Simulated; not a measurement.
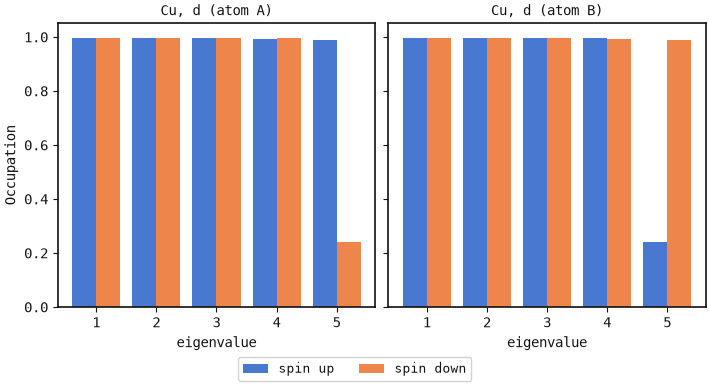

Eigenvalues of the local occupation matrix of the d shell, one panel for each unlike atom (Löwdin-orthogonalised atomic projectors). System: CuF₂, space group P4_2/mnm, 6 atoms in the cell. DFT with LDA, PAW plane waves, Ueff = 4.92 eV on Cu d, spin-polarised, 4×4×6 k mesh, 420 eV cutoff, Fermi-Dirac smearing of 0.062 eV.

Counting eigenvalues over 0.6 as filled, Cu (atom A) has 9 filled d states (d⁹), 5 up and 4 down; the eigenvalues sum to 9.2; Cu (atom B) has 9 filled d states (d⁹), 4 up and 5 down; the eigenvalues sum to 9.2. The small eigenvalues come from mixing with neighbours' orbitals.

The structure was built from a prototype or by substitution, so it need not be a known phase. The atoms aren't at rest in this cell (largest force 0.8 eV/Å), so the relaxed material can differ. The cell is at −13 GPa in this functional.

Cost: the run behind this (6 atoms in its input) needed 46 s (wall time) on one thread (processor not recorded). The program was a development build.
